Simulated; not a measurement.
**Geometry relaxation of AlHF4**

System: AlHF4.
Method: RHF-MP2, frozen core/def2-SVPD.

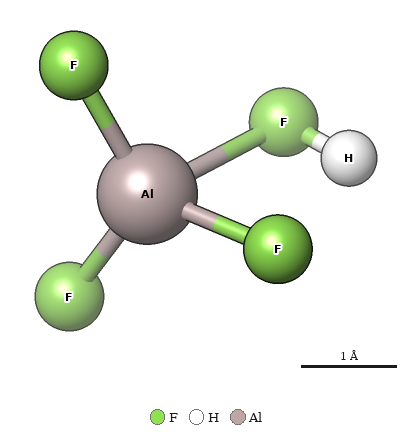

The starting structure (ball-and-stick view, seen at a tilt). Sticks mark near contacts.

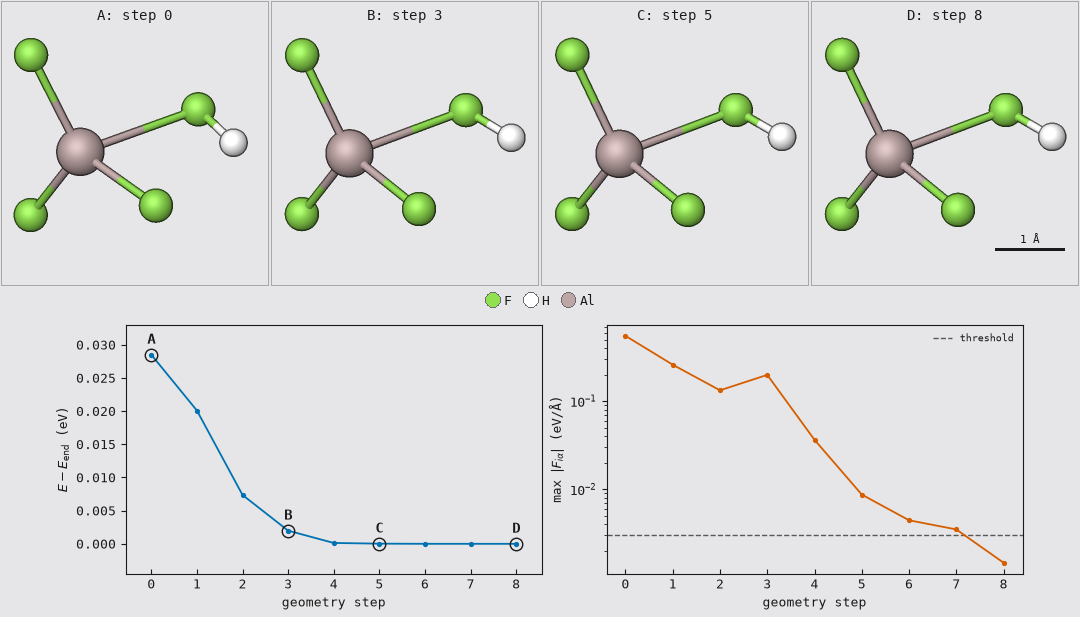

Frames of the relaxation (ball-and-stick view, seen at a tilt) above the curves, on which the letters mark them (the first geometry is step 0 here and step 1 in the log).

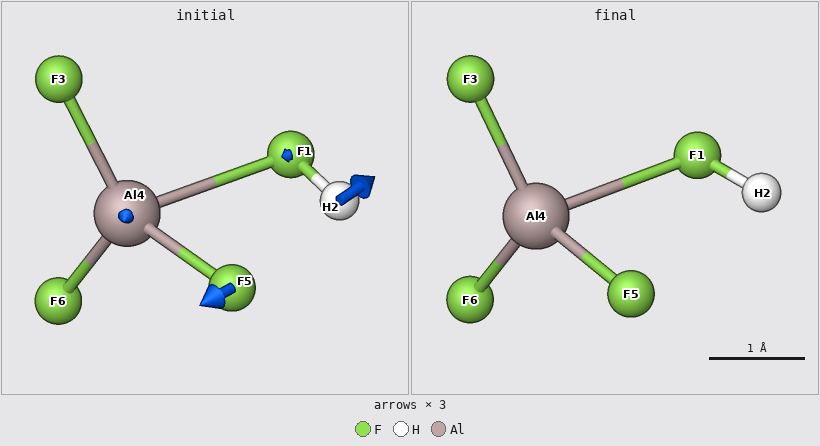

Before (left) and after (right) the relaxation, at one scale (ball-and-stick view, seen at a tilt). The blue arrows give the displacements, magnified 3 times. The largest move after the best rigid fit is that of H2, 0.19 Å. Largest moves by element: H 0.19 Å, F 0.16 Å, Al 0.05 Å. Among the contacts that change: F1–H2 0.962 → 0.940 Å, Al4–F5 1.713 → 1.693 Å. Among the angles that change: H2–F1–Al4 91.2° → 103.6°, F1–Al4–F5 81.0° → 86.1°, F1–Al4–F3 104.0° → 101.5°. The energy falls by 0.029 eV in 8 geometry steps. The largest force component goes from 0.55 to 0.0015 eV/Å. (Atoms are counted from 1 in the order of the input.)

The input and output of the run follow.

### The input
```yaml
crystal:
  periodic: [false, false, false]
  atoms:
    - { symbol: F, position_ang: [-0.028706, 0.285557, -1.41427] }
    - { symbol: H, position_ang: [0.476203, -0.531392, -1.472112] }
    - { symbol: F, position_ang: [0.700426, 1.464176, 1.148424] }
    - { symbol: Al, position_ang: [-0.136937, 0.124583, 0.588552] }
    - { symbol: F, position_ang: [0.764549, -1.293487, 0.254726] }
    - { symbol: F, position_ang: [-1.775635, -0.049337, 0.89468] }
basis:
  gaussian: { orbitals: def2-SVPD }
hamiltonian:
  xc: hf
output:
  forces: true
correlation:
  method: mp2
relax:
  f_tol: 0.003
  max_steps: 120
```

Command:
```bash
dft run input.yaml --threads 1 --pin off --max-ram 2560MiB --backend cpu --events-out ev --progress --plain --runs-dir out
```

### Log
```
The last accepted step is kept in [file] (removed where the run ends without a failure and the disk answers)
Engine: dft, aarch64-unknown-linux-gnu
Functional definition: HF
  exchange = exact_x
  correlation = 0
these checks for a lower state are left out or cut short: cluster_reference
1213 factors; integrals over basis functions are off by at most 2.7e-4 eV
mean field evaluation 1: about -17415.0595 eV, gradient 4.9e1 eV
mean field evaluation 2: about -17415.0845 eV, gradient 4.9e1 eV
mean field evaluation 4: about -17418.9033 eV, gradient 2.2e0 eV
mean field evaluation 8: about -17418.9266 eV, gradient 6.9e-2 eV
mean field -17418.92666544 eV, -640.1337479823 hartree, gradient 7.7e-7 eV, S^2 0.000000; 0 other end points of the search recorded, 0 dependent functions left out
9 core orbitals not correlated: weight in the atoms' cores, before any rotation towards them, 1.000 or more for the frozen orbitals, at most 0.000 for the correlated occupied ones
reference -17418.92666544 eV, -640.1337479823 hartree; 16, 16 occupied and 99, 99 virtual orbitals, 1213 factors
second order -23.69500343 eV of doubles, -0.00000000 eV of singles
the calculation of the forces begins
mean field evaluation 16: about -17418.9267 eV, gradient 7.7e-7 eV
relax step   1: F+E_penalty+E_count = -17442.62166886 eV  Δ(F+E_penalty+E_count) = +0.000e0 eV  max|allowed force component| = 5.514e-1 eV/Å  Δτ_max = 0.0000 Å  (46 SCF iters, accepted)
these checks for a lower state are left out or cut short: starts, cluster_reference, orbital_swaps, neighbouring_geometries, increment
1213 factors; integrals over basis functions are off by at most 2.8e-4 eV
mean field -17418.95809119 eV, -640.1349028574 hartree, gradient 1.5e-6 eV, S^2 0.000000; 0 other end points of the search recorded, 0 dependent functions left out
[... from here on the field's lines of each further geometry are left out, up to the last ...]
relax step   2: F+E_penalty+E_count = -17442.63008072 eV  Δ(F+E_penalty+E_count) = -8.412e-3 eV  max|allowed force component| = 2.596e-1 eV/Å  Δτ_max = 0.0185 Å  (45 SCF iters, accepted)
relax step   3: F+E_penalty+E_count = -17442.64281021 eV  Δ(F+E_penalty+E_count) = -1.273e-2 eV  max|allowed force component| = 1.329e-1 eV/Å  Δτ_max = 0.0679 Å  (44 SCF iters, accepted)
relax step   4: F+E_penalty+E_count = -17442.64818921 eV  Δ(F+E_penalty+E_count) = -5.379e-3 eV  max|allowed force component| = 1.988e-1 eV/Å  Δτ_max = 0.0806 Å  (43 SCF iters, accepted)
relax step   5: F+E_penalty+E_count = -17442.65004171 eV  Δ(F+E_penalty+E_count) = -1.852e-3 eV  max|allowed force component| = 3.646e-2 eV/Å  Δτ_max = 0.0275 Å  (45 SCF iters, accepted)
relax step   6: F+E_penalty+E_count = -17442.65014732 eV  Δ(F+E_penalty+E_count) = -1.056e-4 eV  max|allowed force component| = 8.720e-3 eV/Å  Δτ_max = 0.0030 Å  (45 SCF iters, accepted)
relax step   7: F+E_penalty+E_count = -17442.65016986 eV  Δ(F+E_penalty+E_count) = -2.255e-5 eV  max|allowed force component| = 4.457e-3 eV/Å  Δτ_max = 0.0022 Å  (45 SCF iters, accepted)
relax step   8: F+E_penalty+E_count = -17442.65017058 eV  Δ(F+E_penalty+E_count) = -7.145e-7 eV  max|allowed force component| = 3.509e-3 eV/Å  Δτ_max = 0.0006 Å  (45 SCF iters, accepted)
9 core orbitals not correlated: weight in the atoms' cores, before any rotation towards them, 1.000 or more for the frozen orbitals, at most 0.000 for the correlated occupied ones
reference -17419.02929791 eV, -640.1375196560 hartree; 16, 16 occupied and 99, 99 virtual orbitals, 1213 factors
second order -23.62087465 eV of doubles, -0.00000000 eV of singles
the calculation of the forces begins
relax step   9: F+E_penalty+E_count = -17442.65017256 eV  Δ(F+E_penalty+E_count) = -1.985e-6 eV  max|allowed force component| = 1.470e-3 eV/Å  Δτ_max = 0.0008 Å  (45 SCF iters, accepted)
these checks for a lower state are left out or cut short: cluster_reference
1213 factors; integrals over basis functions are off by at most 2.4e-4 eV
mean field -17419.02929791 eV, -640.1375196560 hartree, gradient 1.5e-6 eV, S^2 0.000000; 1 other end points of the search recorded, 0 dependent functions left out
9 core orbitals not correlated: weight in the atoms' cores, before any rotation towards them, 1.000 or more for the frozen orbitals, at most 0.000 for the correlated occupied ones
reference -17419.02929791 eV, -640.1375196560 hartree; 16, 16 occupied and 99, 99 virtual orbitals, 1213 factors
second order -23.62087465 eV of doubles, -0.00000000 eV of singles
the calculation of the forces begins
mean field evaluation 128: about -17419.0293 eV, gradient 1.5e-6 eV
Total energy: -17442.65017256 eV, -641.0055707888 hartree
Atom 0 at    -0.033313     0.286098    -1.376839 Å, force    -0.001148     0.001470     0.000744 eV/Å
Atom 1 at     0.455894    -0.468197    -1.650872 Å, force     0.000988    -0.001438    -0.000723 eV/Å
Atom 2 at     0.693121     1.463984     1.125724 Å, force    -0.000325    -0.000154    -0.000050 eV/Å
Atom 3 at    -0.119599     0.091012     0.622068 Å, force     0.000051     0.000175     0.000084 eV/Å
Atom 4 at     0.772313    -1.331876     0.407061 Å, force     0.000211    -0.000320     0.000077 eV/Å
Atom 5 at    -1.768515    -0.040920     0.872858 Å, force     0.000224     0.000268    -0.000133 eV/Å
Dipole moment:     0.185921    -0.191317    -0.671154 e Å
Checks for a lower state left out: cluster_reference
```

### Trajectory as extended XYZ (Å, eV, eV/Å), 9 frames, from step=1 to step=9
```
6
Properties=species:S:1:pos:R:3:forces:R:3 step=1 energy=-17442.62167
F    -0.0287    0.2856   -1.4143    0.3251  -0.5514   0.0969
H     0.4762   -0.5314   -1.4721   -0.3161   0.5354  -0.0979
F     0.7004    1.4642    1.1484   -0.0784  -0.1186  -0.0533
Al   -0.1369    0.1246    0.5886    0.0087  -0.0133   0.0038
F     0.7645   -1.2935    0.2547   -0.0886   0.1290   0.0821
F    -1.7756   -0.0493    0.8947    0.1493   0.0190  -0.0316
6
Properties=species:S:1:pos:R:3:forces:R:3 step=2 energy=-17442.63008
F    -0.0275    0.2818   -1.4085    0.1438  -0.2448   0.0577
H     0.4744   -0.5248   -1.4894   -0.1497   0.2596  -0.0923
F     0.6989    1.4631    1.1467   -0.0456  -0.0587  -0.0310
Al   -0.1361    0.1228    0.5918    0.0372  -0.0587  -0.0120
F     0.7639   -1.2946    0.2661   -0.0632   0.0867   0.0968
F    -1.7737   -0.0482    0.8932    0.0775   0.0159  -0.0192
6
Properties=species:S:1:pos:R:3:forces:R:3 step=3 energy=-17442.64281
F    -0.0291    0.2821   -1.3958   -0.0450   0.0680   0.0359
H     0.4671   -0.5034   -1.5533    0.0386  -0.0489  -0.0834
F     0.6953    1.4594    1.1403    0.0322   0.0846   0.0103
Al   -0.1311    0.1137    0.6000    0.0820  -0.1329  -0.0027
F     0.7651   -1.3056    0.3221   -0.0162   0.0197   0.0417
F    -1.7675   -0.0462    0.8867   -0.0916   0.0095  -0.0017
6
Properties=species:S:1:pos:R:3:forces:R:3 step=4 energy=-17442.64819
F    -0.0330    0.2846   -1.3761    0.1143  -0.1657  -0.1126
H     0.4609   -0.4804   -1.6304   -0.1297   0.1988   0.0761
F     0.6931    1.4605    1.1296    0.0588   0.1229   0.0422
Al   -0.1238    0.0992    0.6173    0.0675  -0.1041  -0.0498
F     0.7683   -1.3210    0.3838    0.0313  -0.0532   0.0211
F    -1.7656   -0.0427    0.8758   -0.1422   0.0012   0.0230
6
Properties=species:S:1:pos:R:3:forces:R:3 step=5 energy=-17442.65004
F    -0.0346    0.2877   -1.3763    0.0015  -0.0012  -0.0005
H     0.4547   -0.4676   -1.6474    0.0059  -0.0076  -0.0115
F     0.6949    1.4624    1.1245    0.0094   0.0309   0.0077
Al   -0.1199    0.0923    0.6197    0.0193  -0.0365   0.0129
F     0.7722   -1.3316    0.4089   -0.0036   0.0088  -0.0130
F    -1.7674   -0.0430    0.8706   -0.0324   0.0055   0.0042
6
Properties=species:S:1:pos:R:3:forces:R:3 step=6 energy=-17442.65015
F    -0.0339    0.2866   -1.3750    0.0003   0.0013  -0.0087
H     0.4550   -0.4674   -1.6504    0.0009  -0.0013  -0.0004
F     0.6947    1.4639    1.1242   -0.0046   0.0010   0.0045
Al   -0.1195    0.0912    0.6224    0.0040  -0.0079  -0.0027
F     0.7725   -1.3320    0.4081   -0.0016   0.0026   0.0019
F    -1.7688   -0.0422    0.8705    0.0009   0.0043   0.0054
6
Properties=species:S:1:pos:R:3:forces:R:3 step=7 energy=-17442.65017
F    -0.0333    0.2861   -1.3762   -0.0007   0.0014  -0.0043
H     0.4557   -0.4679   -1.6513    0.0003  -0.0005   0.0007
F     0.6935    1.4640    1.1255   -0.0024  -0.0011  -0.0004
Al   -0.1196    0.0911    0.6219   -0.0010   0.0006   0.0045
F     0.7723   -1.3319    0.4077    0.0014  -0.0021  -0.0003
F    -1.7686   -0.0413    0.8725    0.0024   0.0018  -0.0002
6
Properties=species:S:1:pos:R:3:forces:R:3 step=8 energy=-17442.65017
F    -0.0335    0.2864   -1.3767    0.0015  -0.0027   0.0005
H     0.4556   -0.4679   -1.6512   -0.0009   0.0016  -0.0001
F     0.6936    1.4639    1.1254   -0.0024  -0.0012   0.0004
Al   -0.1195    0.0909    0.6223   -0.0024   0.0035  -0.0005
F     0.7723   -1.3319    0.4079    0.0019  -0.0029  -0.0011
F    -1.7686   -0.0413    0.8723    0.0022   0.0016   0.0008
6
Properties=species:S:1:pos:R:3:forces:R:3 step=9 energy=-17442.65017
F    -0.0333    0.2861   -1.3768   -0.0011   0.0015   0.0007
H     0.4559   -0.4682   -1.6509    0.0010  -0.0014  -0.0007
F     0.6931    1.4640    1.1257   -0.0003  -0.0002  -0.0001
Al   -0.1196    0.0910    0.6221    0.0001   0.0002   0.0001
F     0.7723   -1.3319    0.4071    0.0002  -0.0003   0.0001
F    -1.7685   -0.0409    0.8729    0.0002   0.0003  -0.0001
```

### Results in brief

- outcome: converged
- total energy: −17442.6502 eV
- mean-field energy: −17419.0293 eV
- largest force (length of the vector) at the end: 0.002 eV/Å
- hardware: 1 thread of Arm Neoverse N1, 98 GiB of memory available, shared host
- wall time: 2.1 min
- peak memory: 0.34 GiB
